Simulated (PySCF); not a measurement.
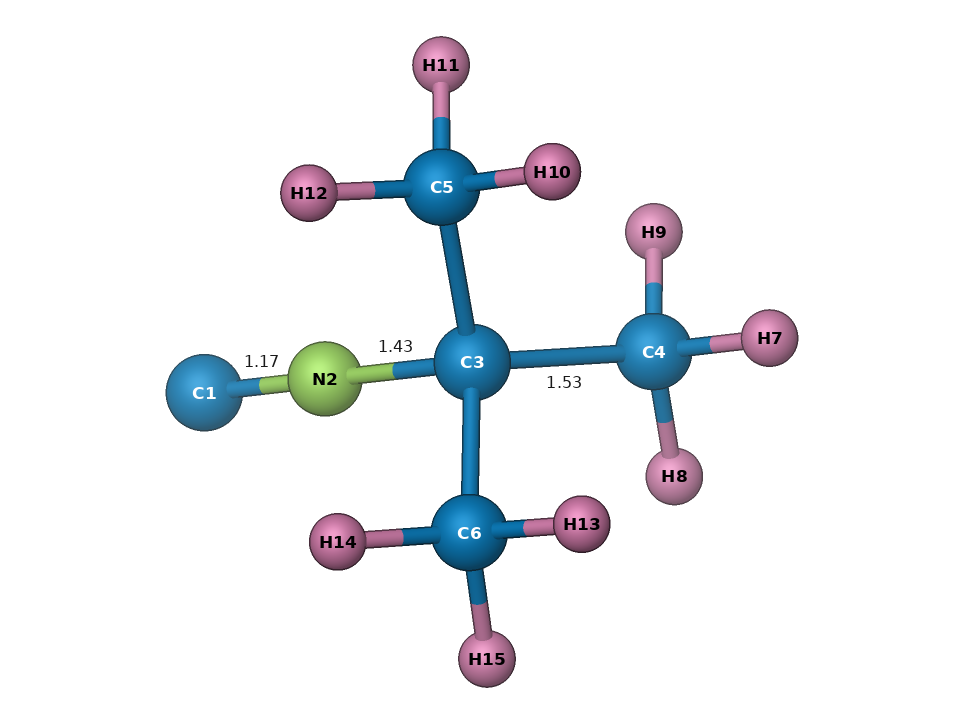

The numbers beside the sticks are distances in Å. Sticks don't show bond order. The geometry was computed by an optimisation with PBE0-D3(BJ)/def2-SVP. No frequency run is at hand to confirm it as a minimum.

**Assign a bond order to each marked bond.**

C1–N2 triple; N2–C3 single; C3–C4 single. This is one Lewis structure.

**Write the SMILES.**

[C-]#[N+]C(C)(C)C

Cost: the PBE0-D3(BJ)/def2-SVP geometry optimisation behind this (15 atoms in its input) took 52 s on one thread of Arm Neoverse V2, with a peak memory of 0.55 GiB. The host was shared with other jobs.
